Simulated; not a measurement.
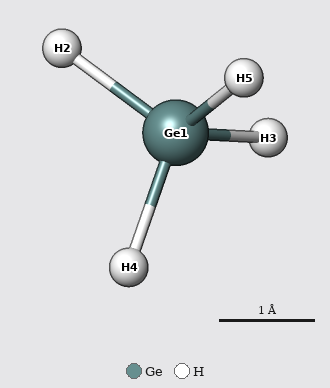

The input geometry (ball-and-stick view, seen at a tilt; atoms are numbered from 1 in the order of the input). Sticks mark near contacts. Bond lengths as drawn: Ge–H 1.53 Å.

## Run report: GeH4, geometry relaxation

System: GeH4.
Method: BLYP/pcseg-2, RKS.

The geometry comes from this level: PBE0-D4/def2-TZVP. Figures and captions count atoms from 1; the log counts them from 0 in places.

## Input
```yaml
crystal:
  periodic: [false, false, false]
  atoms:
    - symbol: Ge
      position_ang: [0.000100, 0.000100, -0.000000]
    - symbol: H
      position_ang: [1.148100, -0.756300, 0.680600]
    - symbol: H
      position_ang: [-1.238800, -0.030000, 0.904200]
    - symbol: H
      position_ang: [-0.329200, -0.669100, -1.340600]
    - symbol: H
      position_ang: [0.419800, 1.455400, -0.244100]
basis:
  gaussian:
    orbitals: pcseg-2
accuracy: medium
hamiltonian:
  xc: {name: BLYP}
total_charge: 0
relax:
  f_tol: 0.002
```

Command:
```bash
dft run run.yaml --threads 1 --pin off --max-ram 3480MiB --events-out events.jsonl --progress --plain --runs-dir runs
```

## The program's output
```
The last accepted step is kept in runs//last_step.txt (removed where the run ends without a failure and the disk answers)
Functional definition: BLYP
  name "BLYP"
  parameter beta = 0.0042
  parameter a = 0.04918
  parameter b = 0.132
  parameter c = 0.2533
  parameter d = 0.349
  exchange = b88_x(beta = beta)
  correlation = lyp_c(a = a, b = b, c = c, d = d)
580 factors; their error is unknown
mean field evaluation 1: about -56584.5604 eV, gradient 2.3e1 eV
mean field evaluation 2: about -56585.3709 eV, gradient 1.6e1 eV
mean field evaluation 4: about -56585.6710 eV, gradient 4.5e-1 eV
mean field evaluation 8: about -56585.6524 eV, gradient 9.3e-4 eV
mean field -56585.65240753 eV, -2079.4843708441 hartree, gradient 4.0e-5 eV, S^2 0.000000; 0 other end points of the search recorded, 0 dependent functions left out
the calculation of the forces begins
reference -56585.65273634 eV, -2079.4843829276 hartree; 18, 18 occupied and 81, 81 virtual orbitals, 580 factors
relax step   1: F+E_penalty+E_count = -56585.65240753 eV  Δ(F+E_penalty+E_count) = +0.000e0 eV  max|allowed force component| = 1.436e-1 eV/Å  Δτ_max = 0.0000 Å  (20 SCF iters, accepted)
these checks for a lower state are left out or cut short: starts, cluster_reference, orbital_swaps, neighbouring_geometries, increment
580 factors; their error is unknown
mean field evaluation 16: about -56585.6552 eV, gradient 2.4e-3 eV
mean field -56585.65515870 eV, -2079.4844719474 hartree, gradient 2.4e-5 eV, S^2 0.000000; 0 other end points of the search recorded, 0 dependent functions left out
the calculation of the forces begins
reference -56585.65548800 eV, -2079.4844840491 hartree; 18, 18 occupied and 81, 81 virtual orbitals, 580 factors
relax step   2: F+E_penalty+E_count = -56585.65515870 eV  Δ(F+E_penalty+E_count) = -2.751e-3 eV  max|allowed force component| = 2.575e-2 eV/Å  Δτ_max = 0.0078 Å  (26 SCF iters, accepted)
these checks for a lower state are left out or cut short: starts, cluster_reference, orbital_swaps, neighbouring_geometries, increment
580 factors; their error is unknown
mean field -56585.65524997 eV, -2079.4844753017 hartree, gradient 1.1e-5 eV, S^2 0.000000; 0 other end points of the search recorded, 0 dependent functions left out
the calculation of the forces begins
reference -56585.65557938 eV, -2079.4844874074 hartree; 18, 18 occupied and 81, 81 virtual orbitals, 580 factors
relax step   3: F+E_penalty+E_count = -56585.65524997 eV  Δ(F+E_penalty+E_count) = -9.127e-5 eV  max|allowed force component| = 2.044e-4 eV/Å  Δτ_max = 0.0017 Å  (19 SCF iters, accepted)
580 factors; their error is unknown
mean field evaluation 32: about -56585.6552 eV, gradient 1.8e-1 eV
```

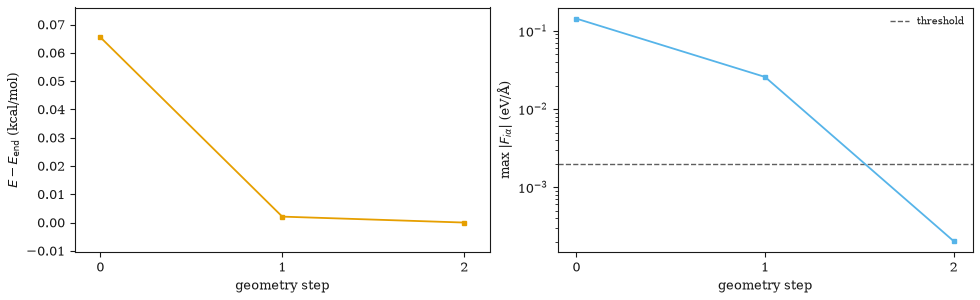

Progress of the relaxation, step by step (the first geometry is step 0 here and step 1 in the log). Over 2 geometry steps the energy falls by 0.07 kcal/mol. The largest force component goes from 0.14 to 0.0002 eV/Å. The largest moves after the best rigid fit, 0.009 Å, are those of H2, H3, H4 and H5. Ge stays in place. Among the contacts that change: Ge1–H2 1.534 → 1.543 Å. (Atoms are counted from 1 in the order of the input.)

```
mean field -56585.65524997 eV, -2079.4844753017 hartree, gradient 1.1e-5 eV, S^2 0.000000; 1 other end points of the search recorded, 0 dependent functions left out
the calculation of the forces begins
reference -56585.65557938 eV, -2079.4844874074 hartree; 18, 18 occupied and 81, 81 virtual orbitals, 580 factors
Total energy: -56585.65557938 eV, -2079.4844874074 hartree
Atom 0 at     0.000015     0.000037     0.000013 Å, force    -0.000037    -0.000039     0.000014 eV/Å
Atom 1 at     1.155206    -0.760818     0.684744 Å, force     0.000180     0.000045     0.000038 eV/Å
Atom 2 at    -1.246437    -0.030129     0.909769 Å, force    -0.000204     0.000052     0.000147 eV/Å
Atom 3 at    -0.331177    -0.673107    -1.348842 Å, force     0.000003     0.000014    -0.000188 eV/Å
Atom 4 at     0.422393     1.464117    -0.245585 Å, force     0.000058    -0.000073    -0.000010 eV/Å
Dipole moment:     0.000012     0.000014    -0.000006 e Å
```

## Trajectory as extended XYZ (Å, eV, eV/Å), 3 frames, from step=1 to step=3
```
5
Properties=species:S:1:pos:R:3:forces:R:3 step=1 energy=-56585.65241
Ge    0.0001    0.0001    0.0000   -0.0010   0.0005  -0.0007
H     1.1481   -0.7563    0.6806    0.1155  -0.0752   0.0681
H    -1.2388   -0.0300    0.9042   -0.1239  -0.0027   0.0905
H    -0.3292   -0.6691   -1.3406   -0.0325  -0.0662  -0.1337
H     0.4198    1.4554   -0.2441    0.0419   0.1436  -0.0242
5
Properties=species:S:1:pos:R:3:forces:R:3 step=2 energy=-56585.65516
Ge    0.0000    0.0000    0.0000    0.0000   0.0004  -0.0003
H     1.1540   -0.7599    0.6840    0.0203  -0.0136   0.0121
H    -1.2451   -0.0301    0.9088   -0.0218  -0.0006   0.0159
H    -0.3308   -0.6723   -1.3474   -0.0058  -0.0119  -0.0235
H     0.4220    1.4624   -0.2453    0.0073   0.0258  -0.0043
5
Properties=species:S:1:pos:R:3:forces:R:3 step=3 energy=-56585.65525
Ge    0.0000    0.0000    0.0000    0.0000   0.0000   0.0000
H     1.1552   -0.7608    0.6847    0.0002   0.0000   0.0000
H    -1.2464   -0.0301    0.9098   -0.0002   0.0001   0.0001
H    -0.3312   -0.6731   -1.3488    0.0000   0.0000  -0.0002
H     0.4224    1.4641   -0.2456    0.0001  -0.0001   0.0000
```

## Results in brief

| quantity | value |
| --- | --- |
| outcome | converged |
| total energy | −2079.484487 hartree |
| basis functions | 99 |
| largest force | 0.000 eV/Å |
| SCF solution under orbital rotations | stable |
| dipole moment | 0.00 D |
| hardware | 1 thread of Intel Xeon (Granite Rapids), 16 GiB of memory available, shared host |
| wall time | 3.3 s |
| peak memory | 0.14 GiB |
